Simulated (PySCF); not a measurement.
## Electronic structure of C₉H₉ (doublet) in real space

```xyz
18

C    -0.9072    3.2427   -0.2572
C    -0.8726    2.1055    0.1133
C    -0.8049    0.7087    0.5272
C     0.5275    0.2092    0.2672
C     1.6831   -0.1457    0.0335
C     2.8892   -0.5940   -0.2050
C     4.1131   -0.9613   -0.4195
C    -1.8812   -0.1201   -0.2095
C    -1.8979   -1.5648    0.2716
H    -0.9449    4.2443   -0.5666
H    -0.9949    0.6549    1.6096
H     4.3699   -1.9637   -0.7400
H     4.9525   -0.2872   -0.2917
H    -2.8548    0.3445   -0.0356
H    -1.6776   -0.0880   -1.2821
H    -2.1307   -1.6148    1.3340
H    -0.9272   -2.0302    0.1093
H    -2.6502   -2.1337   -0.2701
```

Geometry: GFN2-xTB.

Computed with UKS B3LYP, pcH-1 on C H, non-relativistic, mean-field spin-orbit, GIAO (PySCF 2.14.0, density-fitted response routines).

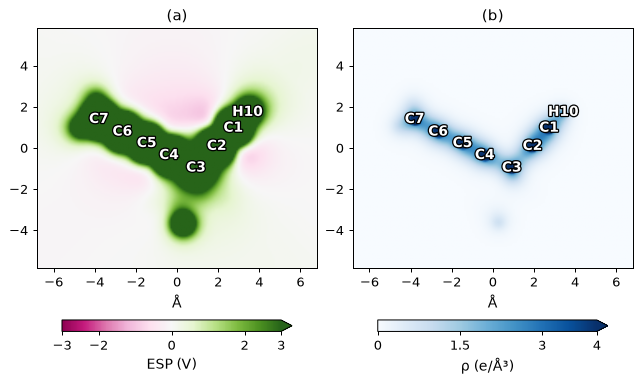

Figure 1. (a) molecular electrostatic potential; (b) electron density on the plane of atoms C2, C3 and C4.

Question: What does the map show?

Answer: The section cuts through C and H sites. C–C (1.20 Å): ρ is about 2.8 e/Å³ halfway. C–H (1.05 Å): ρ is about 2.2 e/Å³ halfway. C–C (1.30 Å): ρ at the midpoint is about 2.4 e/Å³. In this plane, outside the dense part of the molecule, the potential is most negative (−1.0 V) near C1.

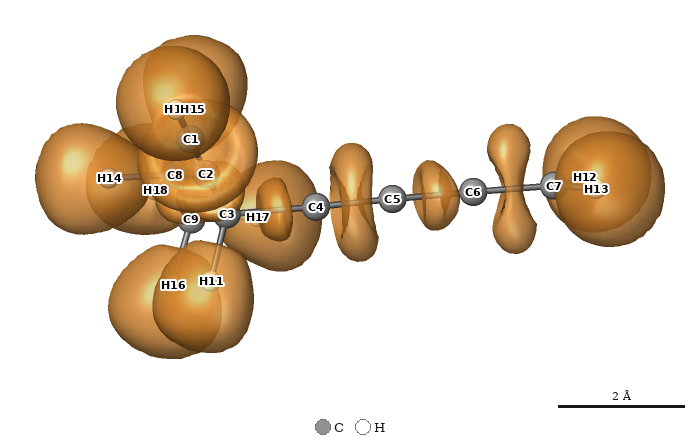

Figure 2. Isosurface of the ELF at 0.8 (orange), seen from one side. Only the valence region is drawn (cores and ρ < 0.01 e/Å³ removed).

Question: Describe the localisation domains.

Answer: The surface consists of eight regions between bonded C–C atoms (shared pairs) and nine regions around hydrogen nuclei.


C–C (1.20 Å): the ELF peaks at about 0.85 between the atoms: a multiple bond. C–H (1.05 Å): the ELF climbs to about 1 towards the hydrogen, as it does in any bond to H: a covalent bond by its length.

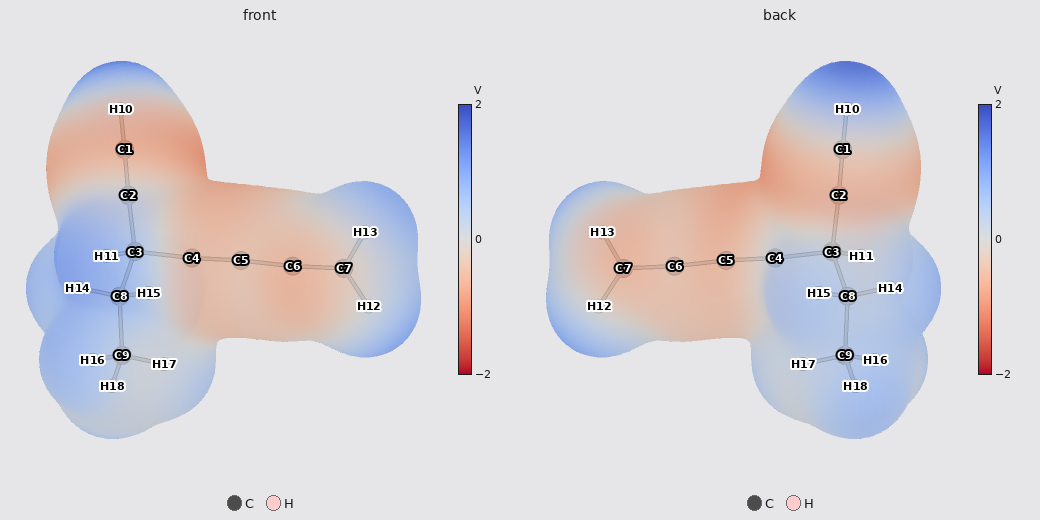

Figure 3. The molecular electrostatic potential painted on the density surface at 0.002 e/bohr³, seen from the front and from behind; red is negative and blue positive.

Question: Describe the electrostatic potential map.

Answer: The most negative region (about −0.9 V) lies over C1 and C2, the most positive (about +1.5 V) over H10.

Cost: the PySCF run behind this (18 atoms in its input) took 2.8 min of wall time on one thread of Arm Neoverse N1, with a peak memory of 1.1 GiB. The host was shared with other jobs.
